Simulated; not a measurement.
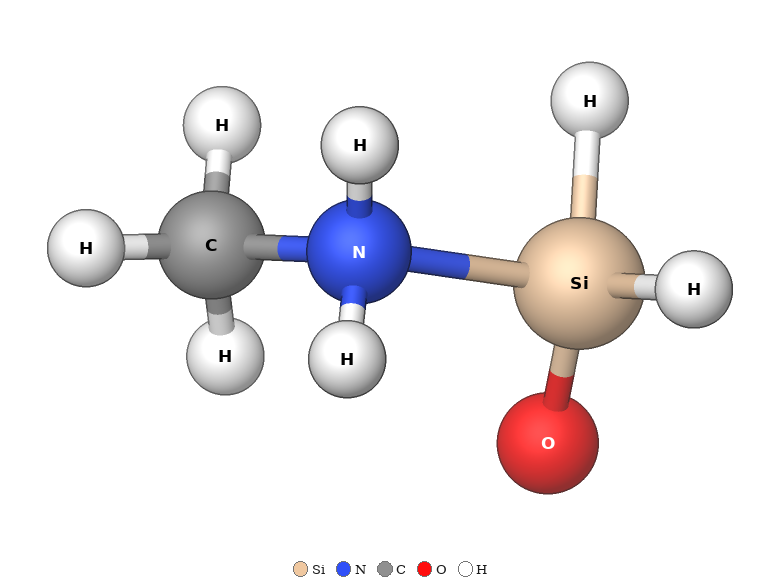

A ball-and-stick model of a molecule.

Computed geometry: PBE0-D4/def2-TZVP optimisation.

Q: Give the formula.

A: CH7NOSi, 11 atoms: 1 carbon, 7 hydrogen, 1 nitrogen, 1 oxygen and 1 silicon.

Q: How many bonds of each kind are drawn?

A: 3 C–H, 2 N–H, 2 Si–H, 1 N–Si, 1 C–N, 1 O–Si. Sticks follow a distance rule.

Q: Give the symmetry (Schoenflies symbol).

A: C1.

Cost: the PBE0-D4/def2-TZVP run behind this (11 atoms in its input) needed 66 s of wall time on 4 threads (processor not recorded). The program was a development build.
